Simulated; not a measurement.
# Ba on the Co(0001) surface

Ba atoms on one face of a Co(0001) slab of four planes, one for every four atoms of the outermost plane. The atoms were relaxed with PBE. Deeper planes are drawn paler.

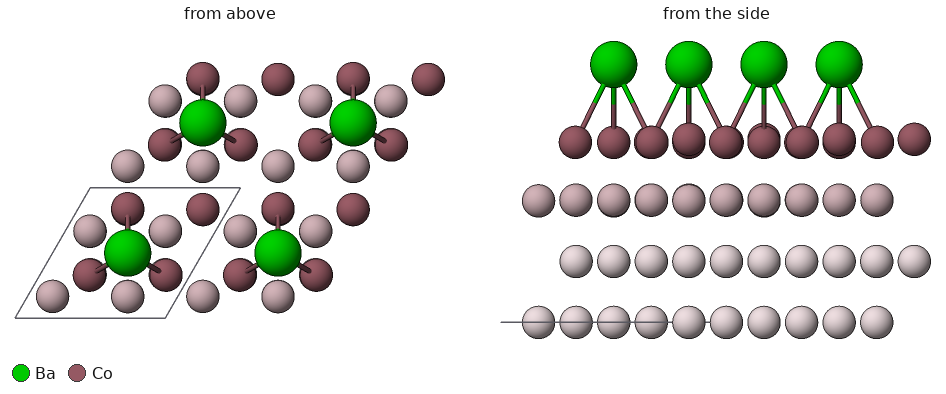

Each Ba sits in a hollow between three atoms, 2.58 Å above the outermost plane of Co, with Ba–Co distances of 2.99 Å. No atom of the second plane lies below it, which makes it the fcc hollow. Whether another site would be lower in energy isn't told by this run.

Measured cost: 11 min on 4 threads of Arm Neoverse V1, shared host (relaxation of atoms and DOS, PBE, spin-polarised, BaCo16, 17 atoms, k-mesh 6×6×1, cutoff 420 eV).
